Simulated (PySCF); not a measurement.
## C3H8S3Si: NMR shielding calculation

- system: C3H8S3Si
- method: GIAO B3LYP/pcSseg-1 NMR shielding, non-relativistic, gas phase (PySCF 2.14.0)

Some settings of this run were made unusual or wrong on purpose. The geometry comes from this level: GFN2-xTB. Figures and captions count atoms from 1; the log counts them from 0 in places.

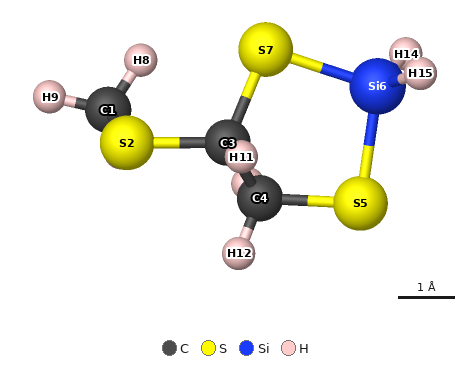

The structure (ball-and-stick view, seen at a tilt; atoms are numbered from 1 in the order of the input).

The input:
```
{"job": {"kind": "nmr", "xc": "B3LYP", "basis": "pcSseg-1", "pop": true, "scf": {"conv": 0.01, "max_cycle": 84}}, "charge": 0, "multiplicity": 1}
C     -2.482100    -0.408070    -0.564234
S     -1.706038    -0.524893     1.071441
C      0.007409    -0.062612     0.700759
C      0.687334    -1.070525    -0.192263
S      2.454745    -0.665680    -0.401476
Si     2.173759     1.450275    -0.611357
S      0.118495     1.625605    -0.038927
H     -2.215438     0.547583    -1.005628
H     -3.552143    -0.455321    -0.393110
H     -2.170330    -1.237905    -1.191374
H      0.490118    -0.019070     1.678650
H      0.645443    -2.062339     0.257359
H      0.229211    -1.098698    -1.180846
H      2.276568     1.868949    -1.996057
H      3.038552     2.120690     0.339495
```

The first line tells a small driver script what to run in PySCF; the rest is the geometry in Å.

Launched with:
```bash
OMP_NUM_THREADS=1 python <driver script> task.json out
```

Log:
```
final grid: 123768 points
cycle   1  E = -1603.2058572839  dE =  7.203e-01  |g| = 3.456e-01  |ddm| = 3.748e+00
cycle   2  E = -1603.1993128706  dE =  6.544e-03  |g| = 3.986e-01  |ddm| = 1.008e+00
cycle   3  E = -1603.2406424206  dE = -4.133e-02  |g| = 6.030e-02  |ddm| = 5.434e-01
cycle   4  E = -1603.2413944517  dE = -7.520e-04  |g| = 2.990e-02  |ddm| = 9.522e-02
converged SCF energy = -1603.2413944517

GIAO shielding tensors (ppm)
atom      isotropic    diamagn.    paramagn.     s11        s22        s33       span
  0 C      169.236     250.104     -80.868    158.274    165.618    183.815     25.541
  1 S      464.708    1056.673    -591.965    350.283    364.637    679.206    328.924
  2 C      106.684     252.746    -146.062     59.707    121.638    138.708     79.001
  3 C      132.911     251.046    -118.135     94.710    142.597    161.426     66.715
  4 S      618.288    1057.562    -439.273    432.870    547.884    874.112    441.242
  5 Si     339.017     878.973    -539.956    288.339    343.693    385.020     96.680
  6 S      583.712    1059.228    -475.517    378.209    515.800    857.126    478.918
  7 H       28.916      31.008      -2.093     22.715     30.439     33.593     10.878
  8 H       30.170      28.543       1.626     25.050     26.906     38.552     13.502
  9 H       29.770      30.767      -0.997     24.191     28.272     36.847     12.656
 10 H       27.557      32.526      -4.969     23.223     27.195     32.251      9.028
 11 H       28.825      31.091      -2.266     22.046     29.153     35.276     13.230
 12 H       28.857      32.636      -3.779     22.211     29.385     34.975     12.764
 13 H       26.322      28.292      -1.971     22.391     23.166     33.409     11.018
 14 H       26.314      28.112      -1.799     22.256     23.191     33.494     11.238
```

What the run reported:

```json
{"quantity": "outcome", "value": "converged"}
{"quantity": "total energy", "value": "−1603.241394 hartree"}
{"quantity": "HOMO", "value": "−6.53 eV"}
{"quantity": "LUMO", "value": "−0.66 eV"}
{"quantity": "dipole moment", "value": "1.35 D"}
{"quantity": "isotropic shielding, C", "value": "106.7 to 169.2 ppm"}
{"quantity": "isotropic shielding, S", "value": "464.7 to 618.3 ppm"}
{"quantity": "isotropic shielding, Si", "value": "339.0 ppm"}
{"quantity": "isotropic shielding, H", "value": "26.3 to 30.2 ppm"}
{"quantity": "hardware", "value": "1 CPU thread, shared host"}
{"quantity": "wall time", "value": "26 s"}
{"quantity": "peak memory", "value": "0.82 GiB"}
```

Some settings of this run were drawn to be unusual or wrong. It converged; results that depend on the unusual settings are not reference values.

Hardware used: one thread of Intel Xeon Platinum 8375C. The machine was shared with other jobs.
